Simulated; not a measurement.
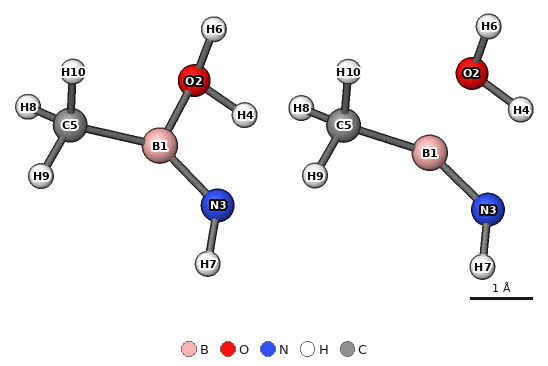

Two geometries of CH6BNO (started from a transition state, displaced along its imaginary mode), drawn at one scale. One is the start of a relaxation, the other its converged end. The picture is a ball-and-stick view, seen at a tilt.

All numbers below come from RKS PBE0-D4/def2-TZVP. Set-up: force threshold 0.005 eV/Å; at most 200 steps.

> Which one is relaxed?

The right one is the relaxed one. The atom that moves furthest after the best rigid fit is O2 (0.16 Å). Largest moves by element: O 0.16 Å, B 0.14 Å, N 0.10 Å, H 0.10 Å, C 0.01 Å. Some distances before and after: B1–O2 1.414 → 1.715 Å, B1–H4 1.752 → 1.935 Å, B1–C5 1.602 → 1.561 Å, N3–H7 1.045 → 1.007 Å. Among the angles between lasting bonds that change: N3–B1–C5 143.6° → 149.9°, B1–C5–H9 115.0° → 110.5°, B1–N3–H7 120.4° → 122.6°. The energy falls by 10.7 kcal/mol in 11 accepted moves (12 points after the start). The largest force component goes from 3.7 to 0.0036 eV/Å. The line search rejected the trial step at point 3 of the run, counted from 0.

The PBE0-D4/def2-TZVP run behind this (10 atoms in its input) took 24 s of wall time on 4 threads (processor not recorded). The program was a development build.
